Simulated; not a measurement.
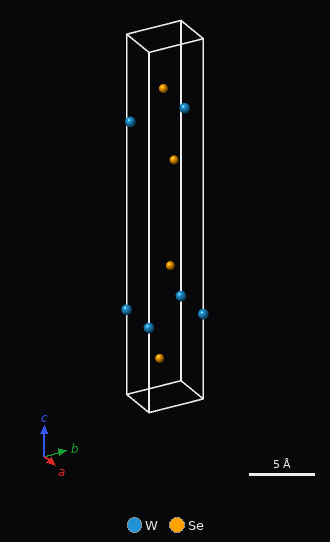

The structure as given in the input (ball-and-stick view of the cell of the calculation, with the vacuum cut short, seen slightly off an axis).

# Single-point calculation, with input and output: WSe₂

The run: single-point calculation of WSe₂ (slab, 6 atoms in the cell). Method and program: DFT, PBE, dispersion d3bj, plane waves, PAW, PAW set soft_1.

The run did not end well.

## Input
```yaml
crystal:
  lattice:
    - [6.1298661, 0.0, 0.0]
    - [-3.06493305, 5.30861977, 0.0]
    - [0.0, 0.0, 46.2160724]
  atoms:
    - { symbol: W, position: [0.0, 0.0, 0.2551111172] }
    - { symbol: Se, position: [0.3333333333, 0.6666666667, 0.3262220152] }
    - { symbol: Se, position: [0.6666666667, 0.3333333333, 0.1840002192] }
    - { symbol: W, position: [1.1666666667, 1.0, 0.5858309156] }
    - { symbol: Se, position: [0.8333333333, 0.3333333333, 0.6569418136] }
    - { symbol: Se, position: [0.5, 0.6666666667, 0.5147200175] }
basis:
  ecutwfc: 420
kpoints:
  mp_grid: { grid: [12, 12, 1] }
hamiltonian:
  xc: pbe
  pseudopotentials: { kind: paw, paw: { folder: soft_1 } }
  dispersion: d3bj
scf:
  occupations: { method: gaussian, width: 0.1 }
  max_iter: 60
output:
  forces: true
  eigenvalues: true
efield:
  axis: 3
  dipole_correction: true
  ramp_width: 0.04
```

Command:
```bash
dft run input.yaml --threads 2 --pin off --max-ram 6144MiB --backend cpu --events-out ev --progress --plain --runs-dir out
```

## Output
```
Engine: dft, aarch64-unknown-linux-gnu
Pseudopotentials: kind: paw
Pseudopotential: W, paw, valence charge 14, recommended cutoff 420 eV (normal), [file]
Pseudopotential: Se, paw, valence charge 16, recommended cutoff 420 eV (normal), [file]
Functional definition: PBE
  parameter kappa = 0.804
  parameter beta = 0.06672455060314922
  exchange = pbe_x(kappa = kappa, mu = beta*pi^2/3)
  correlation = pbe_c(beta = beta)
Crystal: 6 atoms, lattice volume = 1503.923 Å³
Basis set: ecut = 420 eV, 29333 PW (Γ), exchange–correlation on 90×90×640 points (8 copies of the dense FFT grid, shifted against one another)
Bands: 56, of which v1, the nominal top of the filled ones, is band 46 counted from 1 (45 counted from 0)
Symmetry: 1 space group operations
k-points: 74 of 144 (time reversal used)
Non-local potential: W, projectors of the file, l = 0: 3, l = 1: 2, l = 2: 2, l = 3: 1
Non-local potential: Se, projectors of the file, l = 0: 2, l = 1: 2, l = 2: 3, l = 3: 1
PAW form: soft (Blöchl's): semilocal exchange-correlation on the pseudo side does not see the compensation charge
PAW one-centre angular grid: W, 590 points (default); XC on 64 Gauss nodes
PAW one-centre angular grid: Se, 590 points (default); XC on 64 Gauss nodes
Initial wavefunctions: pseudopotential atomic-orbital guess
Functional: x = pbe(κ = 0.804, μ = 0.2195149727645171), c = pbe(β = 0.06672455060314922)
SCF iter   1: F=—  HF=-42628.407284 eV  |F-HF|=—  |Δ(HF+E_count)|=         —  Δρ=4.69e-2  dr2=1.85e2  ethr=3.10e-3  p=-0.000 e·Å  D=-7.95e-7 V/Å  ΔV_dip=0.00 eV  dr2_dipole=1.37e-10  V_vac-E_F(+/−)=5.02/5.02 eV  ⟨swp⟩=6.1  Hψ=12630  notcnv=0
efield: sawtooth ramp at fractional position 0.9005 (placed from the atoms, in the widest stretch of the axis that holds none; the zero of the levels goes with the place), width 0.0400; the density the first Hamiltonian is built on has a dipole p = -0.000 e·Å; the dipole correction subtracts the counter field D = -7.95e-7 V/Å, which shifts the + side's vacuum level by +0.00 eV against the − side's; the planar-averaged density in the ramp window peaks in size at 5.1e-6 e/Å³
preconditioner: auto → Resta (q_TF=auto, 1.713 Å⁻¹)  ε∞=7.8  [insulator: Δε(μ)=0.953 eV  Ē_g=1.943 eV  σ=0.100 eV  W_gap=1.00  n_scr=138 (ndim 8)  ℏωp=5.1 eV  f_vac=0.682  D(μ)=0.00/eV (n_scr^D=0)  ε∞_Penn≈7.8  vacuum switching on, ρ_ref=2.7e-4 e/Å³]
SCF iter   2: F=—  HF=-42708.833683 eV  |F-HF|=—  |Δ(HF+E_count)|=    8.04e1  Δρ=1.08e-1  dr2=7.89e2  ethr=3.10e-3  p=-0.000 e·Å  D=-3.47e-5 V/Å  ΔV_dip=0.00 eV  dr2_dipole=1.67e-5  V_vac-E_F(+/−)=5.52/5.52 eV  ⟨swp⟩=5.7  Hψ=11647  notcnv=0  defer=127  recentre
preconditioner: auto → LDOS  [metal: Δε(μ)=0.035 eV  Ē_g=6.813 eV  σ=0.100 eV  W_gap=0.20  n_scr=138 (ndim 8)  ℏωp=5.7 eV  f_vac=0.670  D(μ)=27.38/eV (n_scr^D=152)  β→1.0]
SCF iter   3: F=—  HF=-42617.292547 eV  |F-HF|=—  |Δ(HF+E_count)|=    9.15e1  Δρ=6.15e-2  dr2=3.03e2  ethr=3.10e-3  p=-0.000 e·Å  D=-8.38e-6 V/Å  ΔV_dip=0.00 eV  dr2_dipole=3.65e-5  V_vac-E_F(+/−)=6.24/6.24 eV  ⟨swp⟩=8.3  Hψ=29632  notcnv=0  defer=109
automatic band count: the SCF goes on with 66 bands, as 56 were too few: the levels above may hold too much charge
SCF iter   4: F=—  HF=-42618.159620 eV  |F-HF|=—  |Δ(HF+E_count)|=   8.67e-1  Δρ=4.14e-2  dr2=1.42e2  ethr=3.10e-3  p=-0.000 e·Å  D=-5.24e-6 V/Å  ΔV_dip=0.00 eV  dr2_dipole=1.36e-9  V_vac-E_F(+/−)=5.87/5.87 eV  ⟨swp⟩=2.7  Hψ=6133  notcnv=0  defer=297
SCF iter   5: F=—  HF=-42618.082669 eV  |F-HF|=—  |Δ(HF+E_count)|=   7.70e-2  Δρ=4.14e-2  dr2=1.41e2  ethr=3.10e-3  p=0.000 e·Å  D=2.16e-5 V/Å  ΔV_dip=-0.00 eV  dr2_dipole=1.13e-6  V_vac-E_F(+/−)=5.92/5.92 eV  ⟨swp⟩=1.0  Hψ=4550  notcnv=0  defer=297
```

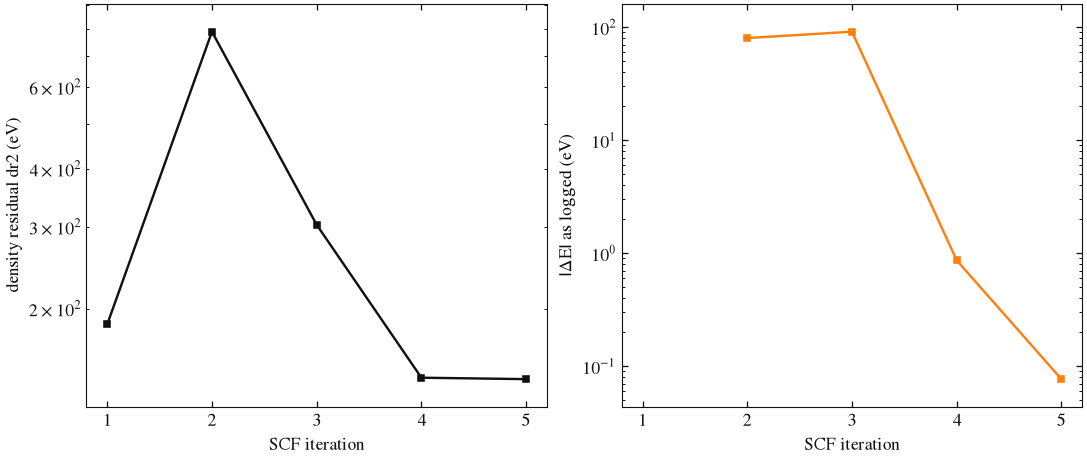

Convergence of the self-consistent field: density residual dr2 and size of the energy change against the SCF iteration. The run ended after 5 iterations.

## What the run reported

```tsv
quantity	value
outcome	stopped at the time limit
hardware	2 threads of Arm Neoverse N1, 98 GiB of memory available, shared host
wall time	6.2 min (CPU time 12 min)
peak memory	5 GiB
```

## Diagnosis

A setting was made wrong on purpose: a lattice typed in bohr (`crystal.lattice`). Numbers in bohr are read as ångström, so the cell is 1.89 times too large and the atoms hardly bond. The run was cut off by its time limit, so the output is incomplete.
